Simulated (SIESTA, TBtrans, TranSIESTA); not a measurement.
# Green-function transport: two Nb(100) faces with their outer planes 4.3 Å apart, part 2 of 2

Wanted: T(E) and the current-voltage curve of two Nb(100) faces with their outer planes 4.3 Å apart. The current runs along the third cell vector; the first and last atoms are layers of the leads.

SIESTA 5.4.2, TranSIESTA 5.4.2 and TBtrans 5.4.2; PBE, numerical atomic orbitals (DZP), PseudoDojo norm-conserving files converted to PSML; Green functions with half-infinite leads (the session's first sound run).

So far. Step 2 (The electrode): SIESTA lists orbital radii in bohr. The longest on the lead's atoms, 7.97 bohr, is 4.22 Å, so two such orbitals overlap up to 8.43 Å; the nearest atoms of layers two apart are 8.63 Å apart. The projectors of the pseudopotentials let the Hamiltonian reach a little farther than the overlap. Step 3 (The junction at zero bias, case first run): The open region is not held to a fixed charge; it ends 0.0070 electron under neutrality, which is small.

## (4) T(E) at 0 V, case first run

This step: PBE, numerical atomic orbitals (DZP), PseudoDojo norm-conserving files converted to PSML; open system by non-equilibrium Green functions (TBtrans 5.4.2).

T(E) comes from the Green function of the saved Hamiltonian with both leads attached, energy by energy.

Input file TBT.fdf:

```
TS.Voltage 0 eV
%block TBT.k
  16 0 0 0.0
  0 16 0 0.0
  0 0 1 0.0
%endblock TBT.k
%block TBT.Contour.line
  from -1.02 eV to 1.02 eV
  delta 0.04 eV
  method mid-rule
%endblock TBT.Contour.line
TBT.T.Bulk true
TBT.DOS.Gf true
TBT.T.Eig 0
TBT.Elecs.Eta 0.0001 eV
%include DEV.fdf
```

Command:

```bash
$ OMP_NUM_THREADS=1 mpirun -n 4 tbtrans TBT.fdf > main.tbt0.out
```

The program printed:

```text
[set-up: chosen lines alone; mixer, timer, moment and ruler lines and repeats of a warning are left out throughout]
                           *  WELCOME TO TBtrans  *
reinit: Reading from file TBT.fdf
reinit: System Label: DEV
tbt: Number of transport k-points = 130
tbt: Electronic temperature (reference)             =  300.0000 K
tbt: No applied bias
tbt:           >> Electrodes <<
tbt: >> Left
tbt:   Chemical shift                               =    0.000000 eV
tbt:   Electronic temperature                       =  300.000000 K
tbt:   Electrode self-energy imaginary Eta          =  0.1000E-03 eV
tbt: >> Right
tbt:   Chemical shift                               =    0.000000 eV
tbt:   Electronic temperature                       =  300.000000 K
tbt:   Electrode self-energy imaginary Eta          =  0.1000E-03 eV
ts:              >> TBtrans contour <<
 Left principal cell is perfect!
 Right principal cell is perfect!
Region (4): [A]-device
  [ 5 -- 8 ]
  [ 1 -- 4 ]
  [ 5 -- 7 ]
  [ 9 -- 12 ]
  [ 6 -- 8 ]
Region (3): [TRI] device region
tbt: [memory] sum of electrode and sparse: 6.953 MB
tbt: Estimated file size of DEV.TBT.nc: 5.850 MB
[...]
Currents (ensure entire Fermi function window):
Left -> Right, V [V] / I [A]:  0.00000     V /  0.00000     A
Left -> Right, V [V] / P [W]:  0.00000     V /  0.00000     W
```

Run time: 88 s. Hardware: 4 MPI ranks of Arm Neoverse V1, shared host; peak memory 0.22 GiB.

Numbers from this step:

| Quantity | Value |
| --- | --- |
| transmission at the Fermi level | 0.3837 |
| open channels of the lead | 2.680 |
| conductance | 0.3806 G₀ |
| conductance per area | 2.68e14 S/m² |
| thermopower | -5.897 μV/K |

One spin. The transmission by energy, zero at the Fermi level:

| energy (eV) | transmission |
| --- | --- |
| -1.000 | 0.184 |
| -0.920 | 0.231 |
| -0.840 | 0.281 |
| -0.800 | 0.252 |
| -0.720 | 0.281 |
| -0.600 | 0.236 |
| -0.520 | 0.247 |
| -0.400 | 0.275 |
| -0.320 | 0.277 |
| -0.200 | 0.353 |
| -0.120 | 0.357 |
| 0.000 | 0.384 |
| 0.120 | 0.459 |
| 0.160 | 0.469 |
| 0.200 | 0.461 |
| 0.320 | 0.300 |
| 0.360 | 0.329 |
| 0.400 | 0.295 |
| 0.480 | 0.262 |
| 0.600 | 0.281 |
| 0.640 | 0.295 |
| 0.720 | 0.247 |
| 0.800 | 0.251 |
| 0.880 | 0.244 |
| 1.000 | 0.219 |

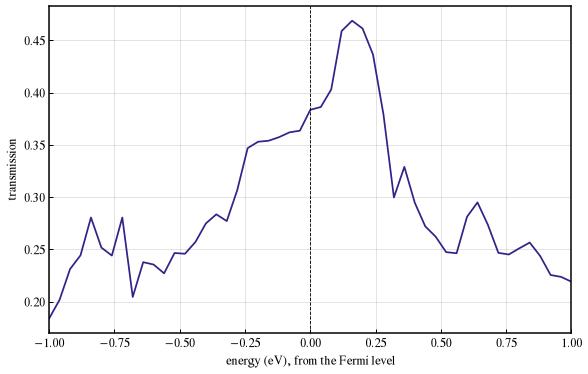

Transmission against energy.

At the mean Fermi level; k in fractions of b1, b2. Transmission by k, the first 40 of 130 rows:

| k1 | k2 | weight | t |
| --- | --- | --- | --- |
| -0.4375 | 0 | 0.007812 | 1.205 |
| -0.375 | 0 | 0.007812 | 0.5217 |
| -0.3125 | 0 | 0.007812 | 0.328 |
| -0.25 | 0 | 0.007812 | 0.6307 |
| -0.1875 | 0 | 0.007812 | 0.4424 |
| -0.125 | 0 | 0.007812 | 0.03009 |
| -0.0625 | 0 | 0.007812 | 6.84e-4 |
| 0 | 0 | 0.003906 | 4.04e-4 |
| 0.5 | 0 | 0.003906 | 1.536 |
| -0.4375 | 0.0625 | 0.007812 | 1.137 |
| -0.375 | 0.0625 | 0.007812 | 0.9578 |
| -0.3125 | 0.0625 | 0.007812 | 0.7755 |
| -0.25 | 0.0625 | 0.007812 | 0.4068 |
| -0.1875 | 0.0625 | 0.007812 | 0.979 |
| -0.125 | 0.0625 | 0.007812 | 0.6057 |
| -0.0625 | 0.0625 | 0.007812 | 0.9905 |
| 0 | 0.0625 | 0.007812 | 6.84e-4 |
| 0.0625 | 0.0625 | 0.007812 | 0.9905 |
| 0.125 | 0.0625 | 0.007812 | 0.6057 |
| 0.1875 | 0.0625 | 0.007812 | 0.979 |
| 0.25 | 0.0625 | 0.007812 | 0.4068 |
| 0.3125 | 0.0625 | 0.007812 | 0.7755 |
| 0.375 | 0.0625 | 0.007812 | 0.9578 |
| 0.4375 | 0.0625 | 0.007812 | 1.137 |
| 0.5 | 0.0625 | 0.007812 | 1.22 |
| -0.4375 | 0.125 | 0.007812 | 0.396 |
| -0.375 | 0.125 | 0.007812 | 0.8572 |
| -0.3125 | 0.125 | 0.007812 | 0.7824 |
| -0.25 | 0.125 | 0.007812 | 0.08601 |
| -0.1875 | 0.125 | 0.007812 | 0.1625 |
| -0.125 | 0.125 | 0.007812 | 0.981 |
| -0.0625 | 0.125 | 0.007812 | 0.6057 |
| 0 | 0.125 | 0.007812 | 0.03009 |
| 0.0625 | 0.125 | 0.007812 | 0.6057 |
| 0.125 | 0.125 | 0.007812 | 0.981 |
| 0.1875 | 0.125 | 0.007812 | 0.1625 |
| 0.25 | 0.125 | 0.007812 | 0.08601 |
| 0.3125 | 0.125 | 0.007812 | 0.7824 |
| 0.375 | 0.125 | 0.007812 | 0.8572 |
| 0.4375 | 0.125 | 0.007812 | 0.396 |

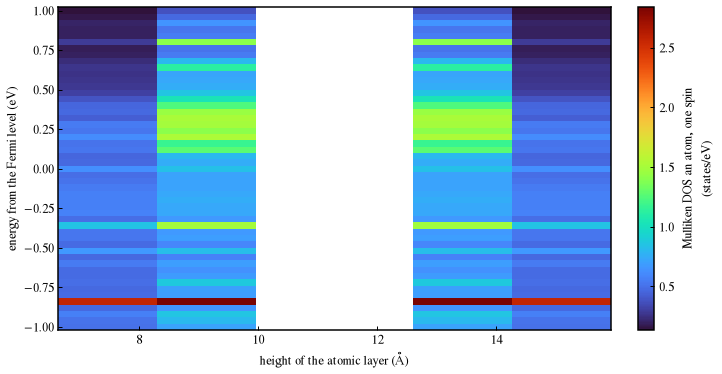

Mulliken DOS an atom, one spin over height of the atomic layer and energy from the Fermi level.

One spin. The open channels of the lead by energy, zero at the Fermi level:

| energy (eV) | open channels of the lead |
| --- | --- |
| -1.000 | 1.92 |
| -0.800 | 1.89 |
| -0.600 | 1.95 |
| -0.400 | 2.67 |
| -0.200 | 3.21 |
| 0.000 | 2.68 |
| 0.200 | 2.26 |
| 0.400 | 1.73 |
| 0.600 | 1.44 |
| 0.800 | 1.37 |
| 1.000 | 1.34 |

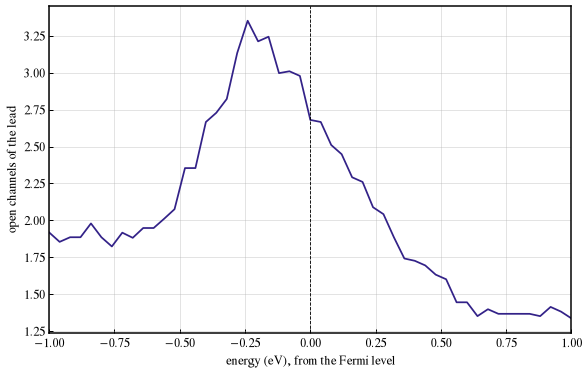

Open channels of the lead against energy.

The density of states, device has structure finer than the step of the table below, so its rows give means over 0.1 eV, whole bins alone (the curve runs from -1 to 1 eV). Peaks (eV: height): -0.84: 10.8, -0.36: 4.68, 0.20: 4.29, 0.80: 3.39.

One spin; device region. Density of states, device against energy, zero at the Fermi level; means over each step:

| energy (eV) | density of states, device (states/eV) |
| --- | --- |
| -0.9 | 3.80 |
| -0.8 | 4.47 |
| -0.7 | 2.45 |
| -0.6 | 2.33 |
| -0.5 | 2.48 |
| -0.4 | 2.95 |
| -0.3 | 2.82 |
| -0.2 | 2.60 |
| -0.1 | 2.48 |
| 0.0 | 2.63 |
| 0.1 | 3.01 |
| 0.2 | 3.91 |
| 0.3 | 3.94 |
| 0.4 | 3.34 |
| 0.5 | 2.26 |
| 0.6 | 2.18 |
| 0.7 | 1.86 |
| 0.8 | 2.22 |
| 0.9 | 1.51 |

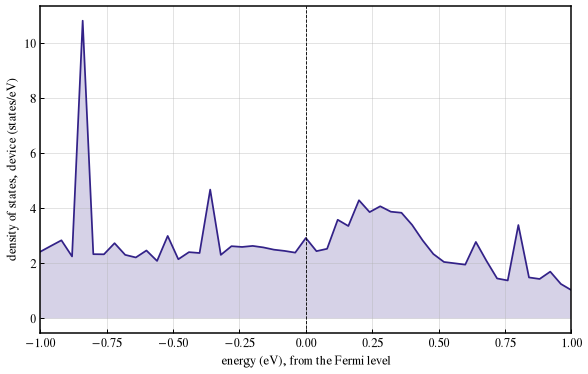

Density of states, device, plotted against energy.

The conductance is 0.381 G0. By hand: With G0 = 2e²/h = 77.48 µS, G = 0.381 × 77.48 µS = 29.5 µS, a resistance of 33.9 kΩ a cell. Mott's formula S = −(π²k²T/3e) d ln T/dE has the factor 7.33 µV/K × eV at 300 K; T(−0.05 eV) = 0.3633 and T(+0.05 eV) = 0.3905 give a slope of 0.723 per eV and S ≈ -5.30 µV/K, against -5.90 from the full integral. Per area that is a resistance of 0.00374 Ω µm², or 3.22 fΩ m² once the contact resistance of the lead's 2.759 channels (thermal mean) is taken off.

## (5) The open system under bias

This step: PBE, numerical atomic orbitals (DZP), PseudoDojo norm-conserving files converted to PSML; open system by non-equilibrium Green functions (TranSIESTA 5.4.2).

The lower lead's level is set to -0.15 eV and the upper one's to +0.15 eV. The run starts from the density of the voltage before, since a large jump in bias often fails to converge.

Input file DEV.fdf:

```
SystemLabel DEV
NumberOfAtoms 12
NumberOfSpecies 1
%block ChemicalSpeciesLabel
  1 41 Nb
%endblock ChemicalSpeciesLabel
LatticeConstant 1.0 Ang
%block LatticeVectors
  3.320000 0.000000 0.000000
  0.000000 3.320000 0.000000
  0.000000 0.000000 22.560000
%endblock LatticeVectors
AtomicCoordinatesFormat Ang
%block AtomicCoordinatesAndAtomicSpecies
  0.000000 0.000000 0.830000 1
  1.660000 1.660000 2.490000 1
  0.000000 0.000000 4.150000 1
  1.660000 1.660000 5.810000 1
  0.000000 0.000000 7.470000 1
  1.660000 1.660000 9.130000 1
  0.000000 0.000000 13.430000 1
  1.660000 1.660000 15.090000 1
  0.000000 0.000000 16.750000 1
  1.660000 1.660000 18.410000 1
  0.000000 0.000000 20.070000 1
  1.660000 1.660000 21.730000 1
%endblock AtomicCoordinatesAndAtomicSpecies
XC.Functional GGA
XC.Authors PBE
PAO.BasisSize DZP
PAO.EnergyShift 0.01 Ry
PAO.SplitNorm 0.15
Mesh.Cutoff 300 Ry
ElectronicTemperature 300 K
Spin non-polarized
MaxSCFIterations 120
SCF.MustConverge true
SCF.DM.Tolerance 0.002
SCF.H.Tolerance 0.03 eV
TS.SCF.DM.Tolerance 0.0001
TS.SCF.H.Tolerance 3.675e-04 Ry
SCF.Mixer.Method Pulay
SCF.Mixer.Weight 0.05
SCF.Mixer.History 4
WriteMullikenPop 1
%block kgrid.MonkhorstPack
  8 0 0 0.0
  0 8 0 0.0
  0 0 2 0.0
%endblock kgrid.MonkhorstPack
%block TS.Elecs
  Left
  Right
%endblock TS.Elecs
%block TS.Elec.Left
  HS ELEC.TSHS
  DM-init bulk
  chemical-potential Left
  semi-inf-direction -A3
  electrode-position 1
  bulk true
  Eta 0.0001 eV
  Out-of-core true
  tbt.Out-of-core false
%endblock TS.Elec.Left
%block TS.Elec.Right
  HS ELEC.TSHS
  DM-init bulk
  chemical-potential Right
  semi-inf-direction +A3
  electrode-position end -1
  bulk true
  Eta 0.0001 eV
  Out-of-core true
  tbt.Out-of-core false
%endblock TS.Elec.Right
%block TS.ChemPots
  Left
  Right
%endblock TS.ChemPots
%block TS.ChemPot.Left
  mu V/2
  contour.eq
    begin
      C-Left
      T-Left
    end
%endblock TS.ChemPot.Left
%block TS.Contour.C-Left
  part circle
  from -80.0 eV + V/2 to -10 kT + V/2
  points 40
  method g-legendre
%endblock TS.Contour.C-Left
%block TS.Contour.T-Left
  part tail
  from prev to inf
  points 10
  method g-fermi
%endblock TS.Contour.T-Left
%block TS.ChemPot.Right
  mu -V/2
  contour.eq
    begin
      C-Right
      T-Right
    end
%endblock TS.ChemPot.Right
%block TS.Contour.C-Right
  part circle
  from -80.0 eV - V/2 to -10 kT - V/2
  points 40
  method g-legendre
%endblock TS.Contour.C-Right
%block TS.Contour.T-Right
  part tail
  from prev to inf
  points 10
  method g-fermi
%endblock TS.Contour.T-Right
TS.Elecs.Neglect.Principal true
TS.Contours.Eq.Pole 2.5 eV
%block TS.Contours.nEq
  neq
%endblock TS.Contours.nEq
%block TS.Contour.nEq.neq
  part line
  from -|V|/2 - 5 kT to |V|/2 + 5 kT
  delta 0.02 eV
  method mid-rule
%endblock TS.Contour.nEq.neq
Diag.ParallelOverK true
SaveElectrostaticPotential true
DM.UseSaveDM true
SolutionMethod transiesta
TS.Voltage -0.3 eV
TS.SCF.dQ.Converge false
TS.Contours.nEq.Eta 0.005 eV
```

Command:

```bash
$ OMP_NUM_THREADS=1 mpirun -n 4 siesta DEV.fdf > main.scf-0.3.out
```

The program printed:

```text
[set-up: chosen lines alone; mixer, timer, moment and ruler lines and repeats of a warning are left out throughout]
                           *  WELCOME TO SIESTA  *
reinit: Reading from file DEV.fdf
reinit: System Label: DEV
Semicore shell(s) with  8 electrons included in the valence for Nb
# WARNING: This information might be incomplete!
siesta: System type = bulk
initatomlists: Number of atoms, orbitals, and projectors:     12   228   216
redata: Spin configuration                          = none
redata: Mesh Cutoff                                 =   300.0000 Ry
redata: Max. number of SCF Iter                     =      120
Total number of electrons:   156.000000
siesta: k-grid: Number of k-points = 77
Electrode: Left has very few k-points in the semi-infinite direction, at least 20 is recommended.
ts: Voltage                                         =   -0.3000 Volts
ts: Electronic temperature                          =  300.000000 K
ts: Solution method                                 =    BTD
ts:           >> Electrodes <<
ts: >> Left
ts:   Semi-infinite direction for electrode         = negative wrt. E3
ts:   Chemical shift                                =   -0.150000 eV
ts:   Electronic temperature                        =  300.000000 K
ts:   Bulk H, S in electrode region                 =    T
ts: >> Right
ts:   Semi-infinite direction for electrode         = positive wrt. E3
ts:   Chemical shift                                =    0.150000 eV
ts:   Electronic temperature                        =  300.000000 K
ts:   Bulk H, S in electrode region                 =    T
ts:            >> Residual contour <<
ts:    Number of poles                              =   16
ts:    Number of poles                              =   16
ts:          >> Equilibrium contour <<
ts:         >> non-Equilibrium contour <<
 Left principal cell is perfect!
 Right principal cell is perfect!
Attempting to read DM, EDM from TSDE file... Succeeded...
                     *  WELCOME TO TRANSIESTA  *
InitMesh: MESH = 36 x 36 x 240 = 311040
InitMesh: Mesh cutoff (required, used) =   300.000   312.785 Ry
[...]
transiesta: Charge distribution, target =    156.00000
Total charge                  [Q]  :    155.99318
Device                        [D]  :     50.20240
Left                          [E1] :    50.25029
Left                 / device [C1] :     1.77024
Right                         [E2] :    50.25029
Right                / device [C2] :     1.77026
Other                         [O]  :      1.74971
Excess charge                [dQ]  : -6.81777E-03
ts-q:         D        E1        C1        E2        C2         dQ
ts-q:   170.376    50.250  -240.613    50.250     1.929 -0.122E+03
[...]
iscf     Eharris(eV)        E_KS(eV)     FreeEng(eV)     dDmax    Ef(eV) dHmax(eV)
ts-scf:    1   615487.413913   152642.443157   152642.443157 36.905865 -4.366398**********
ts-q:    38.958    50.250    -0.075    50.250   -22.359 -0.372E+02
ts-scf:    2   -48693.493429   -18893.297629   -18893.297629379.241361 -4.366398691.072897
[... further lines left out ...]
ts-scf:  118   -23487.211879   -24031.654018   -24031.654018 10.654166 -4.366398 31.452337
ts-q:    52.249    50.250     1.499    50.250    -5.130 -0.513E+01
ts-scf:  119   -24148.671566   -24095.677302   -24095.677302  3.991296 -4.366398 55.411499
ts-q:    51.355    50.250     1.488    50.250    -4.969 -0.588E+01
ts-scf:  120   -24017.760013   -24073.360627   -24073.360627  1.546203 -4.366398 22.123248
SCF_NOT_CONV: SCF did not converge in maximum number of steps (required).
[...]
Stopping Program from Node:    3
```

Elapsed: 16 min, on 4 MPI ranks; peak memory 0.88 GiB.

No converged result was reached; the numbers in the log don't describe the system.

Under bias the cycle did not settle; smaller steps in voltage or gentler mixing are the usual cure. The sweep ends here.

## (6) The junction at zero bias: bulk = false, negf = false and bias = [0]

This step: PBE, numerical atomic orbitals (DZP), PseudoDojo norm-conserving files converted to PSML; periodic run of the junction (SIESTA 5.4.2).

Changed here: bulk no, periodic cell. Taking the junction's own Hamiltonian in the lead layers tests how bulk-like they are.

Edit DEV.fdf of step 5 so:

```diff
@@ -35,11 +35,9 @@
 Spin non-polarized
-MaxSCFIterations 120
+MaxSCFIterations 200
 SCF.MustConverge true
-SCF.DM.Tolerance 0.002
-SCF.H.Tolerance 0.03 eV
-TS.SCF.DM.Tolerance 0.0001
-TS.SCF.H.Tolerance 3.675e-04 Ry
+SCF.DM.Tolerance 0.0001
+SCF.H.Tolerance 0.001 eV
 SCF.Mixer.Method Pulay
 SCF.Mixer.Weight 0.05
-SCF.Mixer.History 4
+SCF.Mixer.History 10
 WriteMullikenPop 1
@@ -56,3 +54,2 @@
   HS ELEC.TSHS
-  DM-init bulk
   chemical-potential Left
@@ -60,3 +57,3 @@
   electrode-position 1
-  bulk true
+  bulk false
   Eta 0.0001 eV
@@ -67,3 +64,2 @@
   HS ELEC.TSHS
-  DM-init bulk
   chemical-potential Right
@@ -71,3 +67,3 @@
   electrode-position end -1
-  bulk true
+  bulk false
   Eta 0.0001 eV
@@ -134,5 +130,3 @@
 DM.UseSaveDM true
-SolutionMethod transiesta
-TS.Voltage -0.3 eV
-TS.SCF.dQ.Converge false
-TS.Contours.nEq.Eta 0.005 eV
+SolutionMethod diagon
+TS.HS.Save true
```

Command:

```bash
$ OMP_NUM_THREADS=1 mpirun -n 4 siesta DEV.fdf > main.v0.scf0.out
```

The program printed:

```text
[...]
initatomlists: Number of atoms, orbitals, and projectors:     12   228   216
siesta: k-grid: Number of k-points = 77
Attempting to read DM from file... Failed...
InitMesh: MESH = 36 x 36 x 240 = 311040
[...]
iscf     Eharris(eV)        E_KS(eV)     FreeEng(eV)     dDmax    Ef(eV) dHmax(eV)
[...]
scf:   23   -20326.634878   -20326.634862   -20326.676187  0.000058 -3.952635  0.004239
   scf:   24   -20326.634872   -20326.634867   -20326.676188  0.000078 -3.952895  0.002299
   scf:   25   -20326.634871   -20326.634869   -20326.676189  0.000132 -3.952971  0.001174
   scf:   26   -20326.634870   -20326.634870   -20326.676189  0.000018 -3.953007  0.000519
[...]
SCF Convergence by DM+H criterion
max |DM_out - DM_in|         :     0.0000178019
max |H_out - H_in|      (eV) :     0.0005185339
SCF cycle converged after 26 iterations
siesta:         Total =  -20326.634870
siesta:         Fermi =      -3.953007
Job completed
```

Run time: 62 s. Hardware: 4 MPI ranks; peak memory 0.96 GiB.

Numbers from this step:

```yaml
free_energy: -20326.6762 eV
fermi_energy: -3.953 eV
```

The potential energy less E_F, planar mean oscillates, so the rows of the table below give means over windows of 1.69 Å about each position, cut where the curve ends. Its maxima inside the range that stand out by 2 % of the span (Å: eV): 1.7: -6.12, 3.3: -6.12, 5.0: -6.16, 6.7: -6.23, 8.3: -6.28, 11.3: 3.68, 14.3: -6.28, 15.9: -6.23, 17.6: -6.16, 19.3: -6.12, 20.9: -6.12. Its minima: 0.8: -24.1, 2.4: -23.9, 4.1: -24.1, 5.8: -24.1, 7.4: -24.0, 9.1: -24.6, 13.4: -24.6, 15.1: -24.0, 16.7: -24.1, 18.4: -24.1, 20.1: -23.9, 21.7: -24.1.

Electrostatic, planar mean. Table of potential energy less E_F, planar mean by z; means over each step:

| z (Å) | potential energy less E_F, planar mean (eV) |
| --- | --- |
| 0.84 | -14.0 |
| 2.54 | -14.0 |
| 4.23 | -14.1 |
| 5.92 | -14.1 |
| 7.61 | -14.1 |
| 9.30 | -13.3 |
| 10.99 | 2.82 |
| 12.68 | -7.39 |
| 14.37 | -14.6 |
| 16.05 | -14.4 |
| 17.75 | -14.4 |
| 19.44 | -14.3 |
| 21.12 | -14.3 |

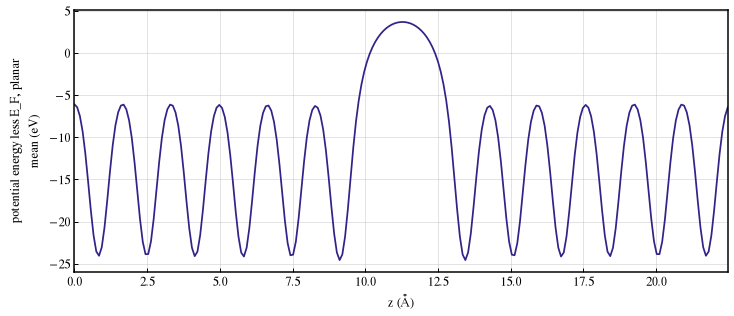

Potential energy less E_F, planar mean against z.

## (7) T(E) at 0 V: bulk = false, negf = false and bias = [0]

This step: PBE, numerical atomic orbitals (DZP), PseudoDojo norm-conserving files converted to PSML; Hamiltonian of the periodic cell between leads' self-energies (TBtrans 5.4.2).

Edit TBT.fdf of step 4 so:

```diff
@@ -1,2 +1,3 @@
 TS.Voltage 0 eV
+TBT.HS DEV.TSHS
 %block TBT.k
```

Command:

```bash
$ OMP_NUM_THREADS=1 mpirun -n 4 tbtrans TBT.fdf > main.v0.tbt0.out
```

The program printed:

```text
[set-up: chosen lines alone; mixer, timer, moment and ruler lines and repeats of a warning are left out throughout]
                           *  WELCOME TO TBtrans  *
reinit: Reading from file TBT.fdf
reinit: System Label: DEV
tbt: Number of transport k-points = 130
tbt: Electronic temperature (reference)             =  300.0000 K
tbt: No applied bias
tbt:           >> Electrodes <<
tbt: >> Left
tbt:   Chemical shift                               =    0.000000 eV
tbt:   Electronic temperature                       =  300.000000 K
[...]
tbt:   Chemical shift                               =    0.000000 eV
tbt:   Electronic temperature                       =  300.000000 K
tbt:   Electrode self-energy imaginary Eta          =  0.1000E-03 eV
ts:              >> TBtrans contour <<
 Left principal cell is perfect!
 Right principal cell is perfect!
Region (4): [A]-device
  [ 5 -- 8 ]
  [ 1 -- 4 ]
  [ 5 -- 7 ]
  [ 9 -- 12 ]
  [ 6 -- 8 ]
Region (3): [TRI] device region
tbt: [memory] sum of electrode and sparse: 7.516 MB
tbt: Estimated file size of DEV.TBT.nc: 5.850 MB
[...]
Currents (ensure entire Fermi function window):
Left -> Right, V [V] / I [A]:  0.00000     V /  0.00000     A
Left -> Right, V [V] / P [W]:  0.00000     V /  0.00000     W
```

The job ended after 92 s (4 MPI ranks; peak memory 0.2 GiB).

Numbers from this step:

- transmission at the Fermi level: 0.3782
- conductance: 0.3849 G₀
- conductance per area: 2.71e14 S/m²

One spin. The transmission by energy, zero at the Fermi level:

| energy (eV) | transmission |
| --- | --- |
| -1.000 | 0.197 |
| -0.880 | 0.266 |
| -0.840 | 0.296 |
| -0.760 | 0.240 |
| -0.640 | 0.221 |
| -0.520 | 0.169 |
| -0.400 | 0.266 |
| -0.360 | 0.296 |
| -0.280 | 0.291 |
| -0.160 | 0.363 |
| -0.040 | 0.370 |
| 0.000 | 0.378 |
| 0.040 | 0.399 |
| 0.160 | 0.488 |
| 0.280 | 0.325 |
| 0.400 | 0.258 |
| 0.520 | 0.255 |
| 0.600 | 0.303 |
| 0.640 | 0.291 |
| 0.760 | 0.255 |
| 0.880 | 0.229 |
| 1.000 | 0.220 |

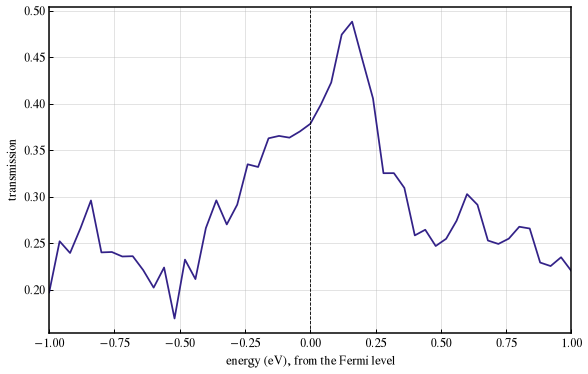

Transmission against energy.

The conductance is 0.385 G0, 1.1 % over that of the case first run. Per area that is a resistance of 0.00370 Ω µm², or 3.18 fΩ m² once the contact resistance of the lead's 2.759 channels (thermal mean) is taken off.

## (8) What came out

```json
{
 "conductance, first run": "0.381 G₀",
 "conductance, bulk no, periodic cell": "0.385 G₀"
}
```

**Reading.** The zero-bias conductance is 0.381 G0; for this first case no current-voltage curve was obtained, because fewer than two biased runs ended. In the case first run the junction passes 14 % of what the lead's channels allow. The geometry stands as built, unrelaxed; at zero bias the first case bears forces up to 0.84 eV/Å on atoms away from the electrode layers. The transverse mesh and the energy step were not refined, so the conductance is not shown to be converged. TranSIESTA warns that the electrodes have fewer than the 20 k-points along the current that it recommends. Of the session's 7 records, 1 is not shown: repeated electrode runs and relaxations, cycles of the same form as earlier ones, some side tests of settings, or summaries that rest on unsound runs.

[Logs are printed without paths, hosts, clocks, repeated set-up lines and the standing remarks that a program may print on its own settings, such as how far it seeks lower states.]

[Hosts, paths, dates, database ids (printed as entryN), source tags and the programs' standing remarks are cut or masked in the printed files.]

[The hand estimate by Mott's formula is printed only where it lies within 25 % of the full integral.]
